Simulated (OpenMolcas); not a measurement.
# BBrF2: frequencies at the given shape calculation (part 3 of 3)

BBrF2; HF/cc-pVDZ-DK, RHF (OpenMolcas 26.06). The geometry comes from this level: GFN2-xTB. The settings are looser than a standard set-up, so the numbers are not reference values.

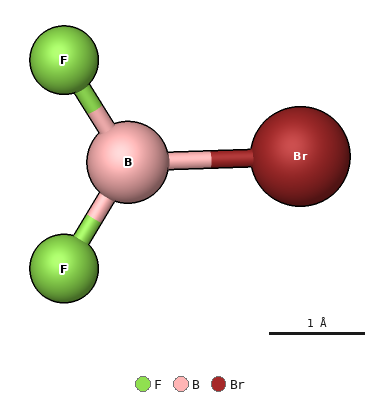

The input geometry (ball-and-stick view, seen at a tilt).

## Log, continued
```
     F1         x   -0.45659  -0.66606  -0.02873  -0.15522   0.05855  -0.01792
     F1         y   -0.39336  -0.01568  -0.01752   0.56658   0.28637  -0.29773
     F1         z   -0.09016  -0.09848   0.20874   0.01149   0.02541  -0.02001
     B2         x    0.21354  -0.06684   0.13676   0.48098  -0.80417  -0.40093
     B2         y   -0.43386  -0.03529   0.05129   0.23762  -0.39946   0.81225
     B2         z    0.00738  -0.01416  -0.94260   0.07088  -0.14331  -0.01399
     F3         x    0.59164  -0.41257  -0.03414   0.35386   0.26141   0.24734
     F3         y    0.12753  -0.51951  -0.00634  -0.46802  -0.12719  -0.16728
     F3         z    0.09530  -0.08910   0.20801   0.02905   0.03234   0.02800
     BR4        x   -0.06230   0.26899  -0.00394  -0.11492   0.03516   0.00070
     BR4        y    0.12452   0.13376  -0.00141  -0.05688   0.01741  -0.00137
     BR4        z   -0.00227   0.04713   0.03117  -0.01965   0.00609   0.00003

++ Principal components of the normal modes
   ----------------------------------------

   (Only contributions larger than 0.50 times the maximum are printed)

      Mode      1
        Frequency:          i68.56 cm-1
      ---------------------------------
        Ryz                     -1.0000
        Rzx                     -0.5022
      ---------------------------------

      Mode      2
        Frequency:          i65.09 cm-1
      ---------------------------------
        Rxy                      1.0000
      ---------------------------------

      Mode      3
        Frequency:          i64.23 cm-1
      ---------------------------------
        Rzx                      1.0000
        Ryz                     -0.5176
      ---------------------------------

      Mode      4
        Frequency:            0.01 cm-1
      ---------------------------------
        Tx                       1.0000
      ---------------------------------

      Mode      5
        Frequency:            0.02 cm-1
      ---------------------------------
        Ty                       1.0000
      ---------------------------------

      Mode      6
        Frequency:            0.02 cm-1
      ---------------------------------
        Tz                       1.0000
      ---------------------------------

      Mode      7
        Frequency:          315.31 cm-1
      ---------------------------------
        Angle F3 B2 BR4         -1.0000
        Angle F1 B2 BR4          0.9967
      ---------------------------------

      Mode      8
        Frequency:          396.38 cm-1
      ---------------------------------
        Angle F1 B2 F3          -1.0000
        Bond BR4 B2              0.7510
      ---------------------------------

      Mode      9
        Frequency:          601.52 cm-1
      ---------------------------------
        Outofp   F3 F1 BR4 B2   -1.0000
        Outofp   F1 F3 BR4 B2    0.9999
        Outofp   BR4 F1 F3 B2    0.7106
      ---------------------------------

      Mode     10
        Frequency:          700.65 cm-1
      ---------------------------------
        Bond BR4 B2             -1.0000
        Angle F1 B2 F3          -0.8371
      ---------------------------------

      Mode     11
        Frequency:         1325.32 cm-1
      ---------------------------------
        Bond BR4 B2              1.0000
        Bond B2 F1              -0.8078
        Bond F3 B2              -0.8046
        Angle F1 B2 F3           0.7203
      ---------------------------------

      Mode     12
        Frequency:         1487.74 cm-1
      ---------------------------------
        Bond F3 B2              -1.0000
        Bond B2 F1               0.9979
      ---------------------------------
--

++ Thermochemistry

 *********************
 *                   *
 *  THERMOCHEMISTRY  *
 *                   *
 *********************

 Mass-centered Coordinates (angstrom):
 ********************************************************
 Label        X           Y           Z          Mass
 --------------------------------------------------------
 F1        -0.000703   -1.114844   -1.619386     18.99840
 B2         0.003320    0.000003   -0.937989     11.00931
 F3        -0.000703    1.114942   -1.619163     18.99840
 BR4       -0.000125   -0.000024    0.910484     78.91834
 --------------------------------------------------------
 Molecular mass:  127.924449
 Rotational Constants (cm-1):    0.0759    0.0965    0.3569
 Rotational Constants (GHz) :    2.2768    2.8922   10.7005
 Rotational temperatures (K):    0.1093    0.1388    0.5135
 Rotational Symmetry factor:  1
 Vibrational temperature (K):
    453.67   570.31   865.46  1008.07  1906.84
   2140.53
 Number of trans. and rot. degrees of freedom:  6
 ZPVE                 6.900 kcal/mol      0.010997 au.
 ZPVE corrected energy                -2776.333644 au.

 *****************************************************
 Temperature =     0.00 kelvin, Pressure =   1.00 atm
 -----------------------------------------------------
 Molecular Partition Function and Molar Entropy:
                        q/V (M**-3)    S(kcal/mol*K)
 Electronic            1.000000E+00        0.000
 Translational         1.000000E+00        0.000
 Rotational            1.000000E+00        2.981
 Vibrational           1.000000E+00        0.000
 TOTAL                 1.000000E+00        2.981

 Thermal contributions to INTERNAL ENERGY:
 Electronic           0.000 kcal/mol      0.000000 au.
 Translational        0.000 kcal/mol      0.000000 au.
 Rotational           0.000 kcal/mol      0.000000 au.
 Vibrational          6.900 kcal/mol      0.010997 au.
 TOTAL                6.900 kcal/mol      0.010997 au.

 Thermal contributions to
 ENTHALPY             6.900 kcal/mol      0.010997 au.
 GIBBS FREE ENERGY    6.900 kcal/mol      0.010997 au.

 Sum of energy and thermal contributions
 INTERNAL ENERGY                      -2776.333644 au.
 ENTHALPY                             -2776.333644 au.
 GIBBS FREE ENERGY                    -2776.333644 au.
 -----------------------------------------------------

 *****************************************************
 Temperature =   100.00 kelvin, Pressure =   1.00 atm
 -----------------------------------------------------
 Molecular Partition Function and Molar Entropy:
                        q/V (M**-3)    S(kcal/mol*K)
 Electronic            1.000000E+00        0.000
 Translational         8.598657E+27       35.025
 Rotational            2.008330E+04       22.669
 Vibrational           8.425499E-16        0.168
 TOTAL                 1.454994E+17       57.862

 Thermal contributions to INTERNAL ENERGY:
 Electronic           0.000 kcal/mol      0.000000 au.
 Translational        0.298 kcal/mol      0.000475 au.
 Rotational           0.298 kcal/mol      0.000475 au.
 Vibrational          6.914 kcal/mol      0.011019 au.
 TOTAL                7.511 kcal/mol      0.011969 au.

 Thermal contributions to
 ENTHALPY             7.709 kcal/mol      0.012286 au.
 GIBBS FREE ENERGY    1.923 kcal/mol      0.003065 au.

 Sum of energy and thermal contributions
 INTERNAL ENERGY                      -2776.332671 au.
 ENTHALPY                             -2776.332355 au.
 GIBBS FREE ENERGY                    -2776.341575 au.
 -----------------------------------------------------

 *****************************************************
 Temperature =   273.15 kelvin, Pressure =   1.00 atm
 -----------------------------------------------------
 Molecular Partition Function and Molar Entropy:
                        q/V (M**-3)    S(kcal/mol*K)
 Electronic            1.000000E+00        0.000
 Translational         3.881793E+28       40.017
 Rotational            9.066441E+04       25.665
 Vibrational           4.551807E-06        2.664
 TOTAL                 1.601965E+28       68.346

 Thermal contributions to INTERNAL ENERGY:
 Electronic           0.000 kcal/mol      0.000000 au.
 Translational        0.814 kcal/mol      0.001298 au.
 Rotational           0.814 kcal/mol      0.001298 au.
 Vibrational          7.404 kcal/mol      0.011799 au.
 TOTAL                9.033 kcal/mol      0.014394 au.

 Thermal contributions to
 ENTHALPY             9.575 kcal/mol      0.015259 au.
 GIBBS FREE ENERGY   -9.093 kcal/mol     -0.014491 au.

 Sum of energy and thermal contributions
 INTERNAL ENERGY                      -2776.330246 au.
 ENTHALPY                             -2776.329381 au.
 GIBBS FREE ENERGY                    -2776.359131 au.
 -----------------------------------------------------

 *****************************************************
 Temperature =   298.15 kelvin, Pressure =   1.00 atm
 -----------------------------------------------------
 Molecular Partition Function and Molar Entropy:
                        q/V (M**-3)    S(kcal/mol*K)
 Electronic            1.000000E+00        0.000
 Translational         4.426728E+28       40.452
 Rotational            1.033921E+05       25.926
 Vibrational           1.441813E-05        3.100
 TOTAL                 6.599013E+28       69.477

 Thermal contributions to INTERNAL ENERGY:
 Electronic           0.000 kcal/mol      0.000000 au.
 Translational        0.889 kcal/mol      0.001416 au.
 Rotational           0.889 kcal/mol      0.001416 au.
 Vibrational          7.529 kcal/mol      0.011998 au.
 TOTAL                9.306 kcal/mol      0.014830 au.

 Thermal contributions to
 ENTHALPY             9.899 kcal/mol      0.015774 au.
 GIBBS FREE ENERGY  -10.816 kcal/mol     -0.017237 au.

 Sum of energy and thermal contributions
 INTERNAL ENERGY                      -2776.329810 au.
 ENTHALPY                             -2776.328866 au.
 GIBBS FREE ENERGY                    -2776.361877 au.
 -----------------------------------------------------

 *****************************************************
 Temperature =   323.15 kelvin, Pressure =   1.00 atm
 -----------------------------------------------------
 Molecular Partition Function and Molar Entropy:
                        q/V (M**-3)    S(kcal/mol*K)
 Electronic            1.000000E+00        0.000
 Translational         4.995016E+28       40.852
 Rotational            1.166652E+05       26.166
 Vibrational           3.886125E-05        3.534
 TOTAL                 2.264618E+29       70.552

 Thermal contributions to INTERNAL ENERGY:
 Electronic           0.000 kcal/mol      0.000000 au.
 Translational        0.963 kcal/mol      0.001535 au.
 Rotational           0.963 kcal/mol      0.001535 au.
 Vibrational          7.664 kcal/mol      0.012213 au.
 TOTAL                9.590 kcal/mol      0.015283 au.

 Thermal contributions to
 ENTHALPY            10.232 kcal/mol      0.016306 au.
 GIBBS FREE ENERGY  -12.567 kcal/mol     -0.020026 au.

 Sum of energy and thermal contributions
 INTERNAL ENERGY                      -2776.329357 au.
 ENTHALPY                             -2776.328334 au.
 GIBBS FREE ENERGY                    -2776.364666 au.
 -----------------------------------------------------

 *****************************************************
 Temperature =   373.15 kelvin, Pressure =   1.00 atm
 -----------------------------------------------------
 Molecular Partition Function and Molar Entropy:
                        q/V (M**-3)    S(kcal/mol*K)
 Electronic            1.000000E+00        0.000
 Translational         6.198060E+28       41.567
 Rotational            1.447639E+05       26.594
 Vibrational           1.979789E-04        4.394
 TOTAL                 1.776376E+30       72.555

 Thermal contributions to INTERNAL ENERGY:
 Electronic           0.000 kcal/mol      0.000000 au.
 Translational        1.112 kcal/mol      0.001773 au.
 Rotational           1.112 kcal/mol      0.001773 au.
 Vibrational          7.963 kcal/mol      0.012689 au.
 TOTAL               10.187 kcal/mol      0.016234 au.

 Thermal contributions to
 ENTHALPY            10.929 kcal/mol      0.017416 au.
 GIBBS FREE ENERGY  -16.145 kcal/mol     -0.025729 au.

 Sum of energy and thermal contributions
 INTERNAL ENERGY                      -2776.328406 au.
 ENTHALPY                             -2776.327224 au.
 GIBBS FREE ENERGY                    -2776.370369 au.
 -----------------------------------------------------

 *****************************************************
 Temperature =   473.15 kelvin, Pressure =   1.00 atm
 -----------------------------------------------------
 Molecular Partition Function and Molar Entropy:
                        q/V (M**-3)    S(kcal/mol*K)
 Electronic            1.000000E+00        0.000
 Translational         8.849707E+28       42.746
 Rotational            2.066966E+05       27.302
 Vibrational           2.092969E-03        6.043
 TOTAL                 3.828468E+31       76.092

 Thermal contributions to INTERNAL ENERGY:
 Electronic           0.000 kcal/mol      0.000000 au.
 Translational        1.410 kcal/mol      0.002248 au.
 Rotational           1.410 kcal/mol      0.002248 au.
 Vibrational          8.660 kcal/mol      0.013800 au.
 TOTAL               11.481 kcal/mol      0.018295 au.

 Thermal contributions to
 ENTHALPY            12.421 kcal/mol      0.019794 au.
 GIBBS FREE ENERGY  -23.582 kcal/mol     -0.037580 au.

 Sum of energy and thermal contributions
 INTERNAL ENERGY                      -2776.326345 au.
 ENTHALPY                             -2776.324846 au.
 GIBBS FREE ENERGY                    -2776.382220 au.
 -----------------------------------------------------
--

 ************************************
 *       Polarizabilities           *
 ************************************

       27.9806459191279338
        4.1875020207368987     21.6129313973621464
        1.9346207221267064      0.9029596827197151     16.6532890227293464

++    Isotopic shifts:
      ----------------

 ****************************************
 * Isotope shifted frequencies in cm-1  *
 ****************************************

  Single substitutions:
  -----------------------

 Masses:
 =======
  19  10  19  79

 Frequencies:
 ============
                         1         2         3         4         5         6

            Freq.     i68.56    i65.23    i64.42      0.01      0.02      0.02

                         7         8         9        10        11        12

            Freq.     317.36    396.43    626.43    706.40   1372.85   1540.59

 Masses:
 =======
  19  11  19  81

 Frequencies:
 ============
                         1         2         3         4         5         6

            Freq.     i68.56    i64.85    i63.93      0.01      0.02      0.02

                         7         8         9        10        11        12

            Freq.     314.99    394.92    601.47    700.00   1325.16   1487.74

  Full substitutions:
  -----------------------

 Masses:
 =======
  19  10  19  79

 Frequencies:
 ============
                         1         2         3         4         5         6

            Freq.     i68.56    i65.23    i64.42      0.01      0.02      0.02

                         7         8         9        10        11        12

            Freq.     317.36    396.43    626.43    706.40   1372.85   1540.59

 Masses:
 =======
  19  11  19  81

 Frequencies:
 ============
                         1         2         3         4         5         6

            Freq.     i68.56    i64.85    i63.93      0.01      0.02      0.02

                         7         8         9        10        11        12

            Freq.     314.99    394.92    601.47    700.00   1325.16   1487.74

--

      The response parameters are written to the file RESP.
--- Stop Module: mclr /rc=_RC_ALL_IS_WELL_ ---
--- Module mclr spent 3 seconds ---

.##################.
.# Happy landing! #.
.##################.

    Timing: Wall=12.33 User=9.81 System=2.51
```

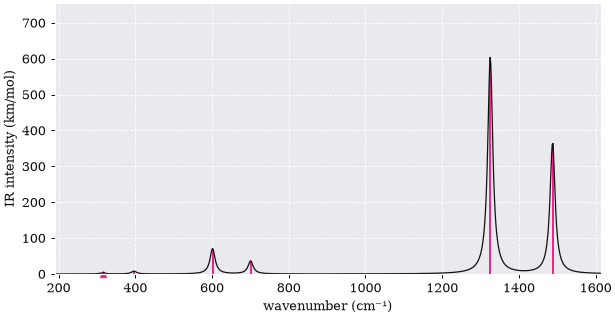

Harmonic infrared spectrum, unscaled: sticks (degenerate modes added up, dark ones marked on the axis) with a Lorentzian envelope of 16 cm⁻¹ full width, scaled to the tallest stick. 6 modes from 315 to 1488 cm⁻¹, none imaginary. The strongest line is at 1325 cm⁻¹ (604 km/mol). All modes, in cm⁻¹ (km/mol): 315 (3.2), 396 (7.8), 602 (71), 701 (36), 1325 (604), 1488 (365).

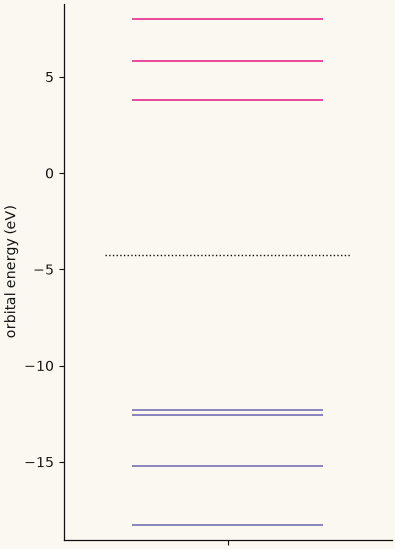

Orbital energies near the frontier; the dotted line parts filled from empty levels, and levels within 0.02 eV of each other stand side by side. Highest filled −12.29 eV, lowest empty 3.79 eV, 16.08 eV apart.

The run was set up as follows.

## Input
```
&GATEWAY
  Coord
  4
  angstrom
  F       -0.218540      -1.352020      -0.108660
  B       -0.107960      -0.053410      -0.016000
  F       -1.202630       0.648570      -0.142590
  Br       1.529140       0.756860       0.267250
  Basis=cc-pVDZ-DK
  Group=NoSym

&SEWARD

&SCF
  PrOrbitals=1 2

&MCKINLEY
```

Launched with:
```bash
export MOLCAS_MEM=1860
pymolcas mol.input > mol.log
```

## Summary

```tsv
quantity	value
outcome	converged
total energy	−2776.344640 hartree
basis functions	69
HOMO	−12.29 eV
LUMO	3.79 eV
dipole moment	0.46 debye
zero-point energy	0.010997 hartree
wavenumbers, lowest and highest	315 and 1488 cm⁻¹
hardware	1 thread of Arm Neoverse V1, 24 GiB of memory available, shared host
wall time	13 s
peak memory	0.41 GiB
```

## Notes

These settings are looser than, or depart from, a standard set-up, so the numbers are not reference values for this system. Also noted for this run: basis set made for a relativistic Hamiltonian, run without one.
